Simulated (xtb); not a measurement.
**Frequency calculation of CH5NSSi (part 2 of 2)**

The same run, continued: CH5NSSi, SMILES NC1[SiH2]S1; GFN2-xTB (xtb 6.7.1). The geometry was optimised with GFN2-xTB.

Geometry of the input (Å):
```
N  0.1392  1.4628  0.3909
C  0.3064  0.3393  -0.4057
Si 0.0390  -1.4220  0.1788
S  -1.3104  -0.4992  -1.1598
H  -0.4864  1.3169  1.1724
H  -0.1330  2.2944  -0.1208
H  0.9676  0.5292  -1.2416
H  0.8987  -2.4537  -0.3611
H  -0.4212  -1.5677  1.5470
```

The program's output, continued:
```
Wiberg/Mayer (AO) data.
largest (>0.10) Wiberg bond orders for each atom

 ---------------------------------------------------------------------------
     #   Z sym  total        # sym  WBO       # sym  WBO       # sym  WBO
 ---------------------------------------------------------------------------
     1   7 N    3.194 --     2 C    1.172     5 H    0.960     6 H    0.948
                             4 S    0.110
     2   6 C    3.911 --     1 N    1.172     7 H    0.979     3 Si   0.878
                             4 S    0.816
     3  14 Si   3.775 --     4 S    1.136     2 C    0.878     9 H    0.872
                             8 H    0.870
     4  16 S    2.157 --     3 Si   1.136     2 C    0.816     1 N    0.110
     5   1 H    0.975 --     1 N    0.960
     6   1 H    0.973 --     1 N    0.948
     7   1 H    0.999 --     2 C    0.979
     8   1 H    0.996 --     3 Si   0.870
     9   1 H    0.996 --     3 Si   0.872
 ---------------------------------------------------------------------------

Topologies differ in total number of bonds
Writing topology from bond orders to xtbtopo.mol

molecular dipole:
                 x           y           z       tot (Debye)
 q only:        0.724      -0.048       0.877
   full:        0.761      -0.119       0.994       3.196
molecular quadrupole (traceless):
                xx          xy          yy          xz          yz          zz
 q only:       -3.011      -1.987       4.846      -3.551      -1.250      -1.834
Molecule has no symmetry elements
It seems to be the C1 point group
  q+dip:       -4.979      -3.965       6.366      -6.970      -2.267      -1.386
   full:       -4.918      -3.140       7.161      -6.211      -2.313      -2.243

           -------------------------------------------------
          |               Frequency Printout                |
           -------------------------------------------------
 projected vibrational frequencies (cm⁻¹)
eigval :       -0.00    -0.00     0.00     0.00     0.00     0.00
eigval :      249.37   285.01   368.06   401.16   443.72   488.39
eigval :      556.46   578.29   726.76   780.39   836.28   940.66
eigval :     1093.28  1227.53  1325.65  1541.97  2362.06  2392.47
eigval :     3033.21  3385.36  3438.36
 reduced masses (amu)
   1: 18.45   2: 20.39   3: 27.59   4: 27.59   5: 14.04   6: 24.47   7: 17.03   8: 13.27
   9:  4.88  10: 10.73  11:  5.40  12:  5.93  13: 22.24  14:  6.90  15:  5.27  16: 12.44
  17:  5.43  18:  2.39  19:  2.61  20:  9.11  21:  6.00  22:  2.27  23:  2.00  24:  1.80
  25:  1.81  26:  1.61  27:  1.98
 IR intensities (km·mol⁻¹)
   1:  0.48   2:  1.02   3:  0.64   4:  3.83   5:  0.70   6:  0.75   7: 29.19   8: 31.54
   9: 28.16  10: 28.90  11:  4.80  12: 76.65  13: 10.67  14:143.64  15: 70.11  16:210.23
  17:501.36  18:  8.21  19:  8.83  20: 38.90  21: 60.13  22: 48.09  23:277.17  24:216.25
  25: 16.97  26:  1.66  27:  1.15
 Raman intensities (Ä⁴*amu⁻¹)
   1:  0.00   2:  0.00   3:  0.00   4:  0.00   5:  0.00   6:  0.00   7:  0.00   8:  0.00
   9:  0.00  10:  0.00  11:  0.00  12:  0.00  13:  0.00  14:  0.00  15:  0.00  16:  0.00
  17:  0.00  18:  0.00  19:  0.00  20:  0.00  21:  0.00  22:  0.00  23:  0.00  24:  0.00
  25:  0.00  26:  0.00  27:  0.00
 output can be read by thermo (or use thermo option).
 writing <g98.out> molden fake output.
 recommended (thermochemical) frequency scaling factor: 1.0
           -------------------------------------------------
          |             Thermodynamic Functions             |
           -------------------------------------------------

c1  symmetry found (for desy threshold:  0.10E+00) used in thermo

          ...................................................
          :                      SETUP                      :
          :.................................................:
          :  # frequencies                          21      :
          :  # imaginary freq.                       0      :
          :  linear?                             false      :
          :  only rotor calc.                    false      :
          :  symmetry                               c1      :
          :  rotational number                       1      :
          :  scaling factor                  1.0000000      :
          :  rotor cutoff                   50.0000000 cm⁻¹ :
          :  imag. cutoff                  -20.0000000 cm⁻¹ :
          :.................................................:

    mode    ω/cm⁻¹     T·S(HO)/kcal·mol⁻¹    T·S(FR)/kcal·mol⁻¹   T·S(vib)
   ------------------------------------------------------------------------
       1    249.37    -0.51730 ( 99.84%)    -0.58036 (  0.16%)    -0.51740
       2    285.01    -0.44825 ( 99.91%)    -0.54080 (  0.09%)    -0.44833
   ------------------------------------------------------------------------

   temp. (K)  partition function   enthalpy   heat capacity  entropy
                                   cal/mol     cal/K/mol   cal/K/mol   J/K/mol
 298.15  VIB   4.22                 1752.674     14.505      8.743
         ROT  0.102E+06              888.752      2.981     25.891
         INT  0.429E+06             2641.426     17.486     34.634
         TR   0.843E+27             1481.254      4.968     39.426
         TOT                        4122.6799    22.4541    74.0595   309.8650

       T/K    H(0)-H(T)+PV         H(T)/Eh          T*S/Eh         G(T)/Eh
   ------------------------------------------------------------------------
    298.15    0.656991E-02    0.668376E-01    0.351881E-01    0.316495E-01
   ------------------------------------------------------------------------

         :::::::::::::::::::::::::::::::::::::::::::::::::::::
         ::                  THERMODYNAMIC                  ::
         :::::::::::::::::::::::::::::::::::::::::::::::::::::
         :: total free energy         -12.533836736554 Eh   ::
         ::.................................................::
         :: total energy              -12.565486240191 Eh   ::
         :: zero point energy           0.060267662319 Eh   ::
         :: G(RRHO) w/o ZPVE           -0.028618158682 Eh   ::
         :: G(RRHO) contrib.            0.031649503637 Eh   ::
         :::::::::::::::::::::::::::::::::::::::::::::::::::::

           -------------------------------------------------
          | TOTAL ENERGY              -12.565486240191 Eh   |
          | TOTAL ENTHALPY            -12.498648669273 Eh   |
          | TOTAL FREE ENERGY         -12.533836736554 Eh   |
          | GRADIENT NORM               0.000066453153 Eh/α |
          | HOMO-LUMO GAP               3.700793491544 eV   |
           -------------------------------------------------

------------------------------------------------------------------------
------------------------------------------------------------------------
 total:
 *  cpu-time:     0 d,  0 h,  0 min,  0.360 sec
 * ratio c/w:     0.955 speedup
 SCF:
 *  cpu-time:     0 d,  0 h,  0 min,  0.011 sec
 * ratio c/w:     0.956 speedup
 analytical hessian:
 *  cpu-time:     0 d,  0 h,  0 min,  0.331 sec
 * ratio c/w:     0.954 speedup
```

File vibspectrum:
```
$vibrational spectrum
#  mode     symmetry     wave number   IR intensity    selection rules
#                         cm**(-1)      (km*mol⁻¹)        IR
     1                      -0.00         0.00000          -
     2                      -0.00         0.00000          -
     3                       0.00         0.00000          -
     4                       0.00         0.00000          -
     5                       0.00         0.00000          -
     6                       0.00         0.00000          -
     7        a            249.37        29.18905         YES
     8        a            285.01        31.53904         YES
     9        a            368.06        28.16117         YES
    10        a            401.16        28.90021         YES
    11        a            443.72         4.79927         YES
    12        a            488.39        76.65468         YES
    13        a            556.46        10.67151         YES
    14        a            578.29       143.64403         YES
    15        a            726.76        70.10799         YES
    16        a            780.39       210.22533         YES
    17        a            836.28       501.35802         YES
    18        a            940.66         8.20815         YES
    19        a           1093.28         8.82688         YES
    20        a           1227.53        38.89942         YES
    21        a           1325.65        60.13047         YES
    22        a           1541.97        48.08524         YES
    23        a           2362.06       277.17243         YES
    24        a           2392.47       216.24789         YES
    25        a           3033.21        16.97214         YES
    26        a           3385.36         1.65799         YES
    27        a           3438.36         1.15036         YES
$end
```

Standard error:
```
normal termination of xtb
```

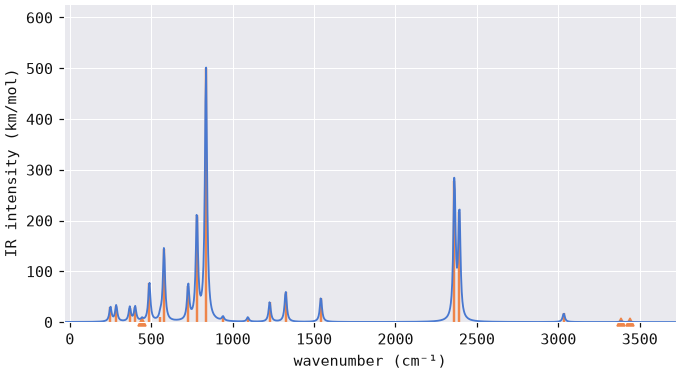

Fig. 1: Harmonic infrared spectrum, unscaled: sticks (degenerate modes added up, dark ones marked on the axis) with a Lorentzian envelope of 16 cm⁻¹ full width, scaled to the tallest stick. 21 modes from 249 to 3438 cm⁻¹, none imaginary. The strongest line is at 836 cm⁻¹ (501 km/mol).

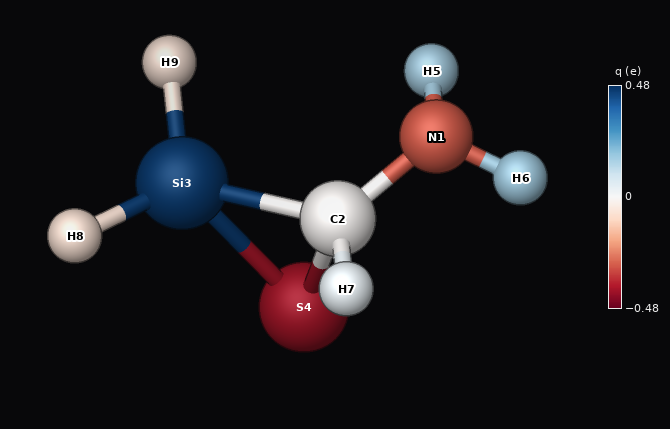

Fig. 2: Mulliken charges, as the colour of each atom (ball-and-stick view, seen at a tilt; atoms are numbered from 1 in the order of the input). By element: N −0.29, C −0.01, Si +0.46, S −0.39 and H −0.06 to +0.16 e.

Key numbers:

```csv
quantity,value
outcome,converged
electrons treated,24
total energy,−12.565486 hartree
dispersion energy,−0.005659 hartree
basis functions,33
HOMO,−9.88 eV
LUMO,−6.18 eV
zero-point energy,0.060268 hartree
dipole moment,3.20 D
"wavenumbers, lowest and highest",249 and 3438 cm⁻¹
peak memory,0.071 GiB
```

Settings noted for this run: method = gfn2-xtb; task = frequencies; x = {"hess_step": 0.01}; geo = {"prev": "A"}.
